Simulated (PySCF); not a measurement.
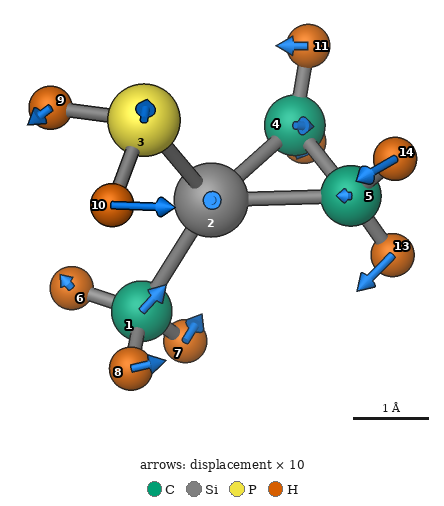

This is a relaxation of C$_{3}$H$_{9}$PSi. The starting structure is drawn; blue arrows show the displacements, 10 times their true length. The two geometries are superimposed by the best rigid fit.

A ball-and-stick model, seen from a free direction.

The start comes from GFN2-xTB. Its atoms were then displaced at random by about 0.01 Å.

These are results of PBE0-D3(BJ)/def2-SVP geometry optimisation, gas phase (PySCF 2.14.0, density-fitted response routines), not measurements. 

> What did the optimiser do to the structure, and how much energy did it gain?

The atom that moves furthest after the best rigid fit is an H atom (0.10 Å). By element the largest moves are H 0.10 Å, C 0.05 Å, P 0.05 Å, Si 0.03 Å. Near-neighbour distances that change, for instance: C–Si 1.936 → 1.872 Å, H–P 1.382 → 1.430 Å, C–H 1.058 → 1.101 Å, C–Si 1.889 → 1.862 Å. Among the angles between lasting bonds that change: Si–C–H 123.0° → 119.6°, H–C–H 108.9° → 112.2°, Si–C–H 121.7° → 118.7°. After 8 geometry steps the energy has fallen by 0.158 eV.

Run time: the PBE0-D3(BJ)/def2-SVP geometry optimisation behind this (14 atoms in its input) took 49 s of wall time on one thread of Arm Neoverse V1, with a peak memory of 0.49 GiB. The host was shared with other jobs.
